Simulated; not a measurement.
System: CdTe, space group P6_3mc (No. 186) (cell built by us, not taken from a database).

Input of the run:
```
crystal:
  lattice:
    - [4.6804494724, 0.0, 0.0]
    - [-2.3402247362, 4.0533881443, 0.0]
    - [0.0, 0.0, 7.6722772782]
  atoms:
    - { symbol: Cd, position: [0.3333333333, 0.6666666667, 0.0002655695] }
    - { symbol: Cd, position: [0.6666666667, 0.3333333333, 0.5002655695] }
    - { symbol: Te, position: [0.3333333333, 0.6666666667, 0.3747344305] }
    - { symbol: Te, position: [0.6666666667, 0.3333333333, 0.8747344305] }
kpoints:
  mp_grid: { grid: [6, 6, 4] }
hamiltonian:
  xc: r2scan
scf:
  occupations: { method: fixed }
dielectric: {}
```

Run as:
```bash
dft run input.yaml --threads 2 --pin off --max-ram 29491MiB --backend cpu --events-out ev --progress --plain --runs-dir out
```

How it was computed, with an electronic-structure code: Born effective charges by linear response at the zone centre, in units of the proton charge, Cartesian axes of the given cell; DFT, r2SCAN, plane waves, PAW. Level: r2SCAN, no spin polarisation.

- periodic directions: 3
- potentials: PAW
- wave cutoff: 500 eV
- k mesh: 6×6×4

What does the calculation give for the mean Born effective charge of each atom? The cases: Cd 1; Cd 2; Te 1; Te 2.

All are equal in size, 2.26 e, and the charges add up to 0.00 e. The diagonal components of each atom differ by at most 0.12 e.

```tsv
atom	mean Born effective charge (e)	Born charge xx (e)	Born charge zz (e)
Cd 1	2.26	2.225	2.341
Cd 2	2.26	2.225	2.341
Te 1	-2.26	-2.225	-2.341
Te 2	-2.26	-2.225	-2.341
```

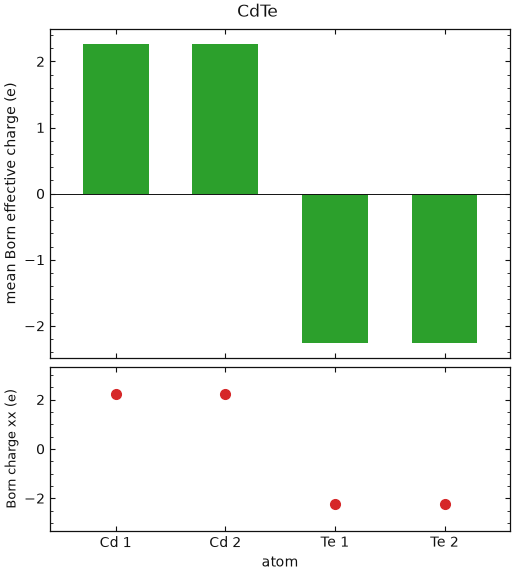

Cost: the run behind this (4 atoms in its input) took 4.8 min on 2 threads of AMD EPYC 7R13 (Zen 3), with a peak memory of 2.7 GiB. The host was shared, and the program was a development build.
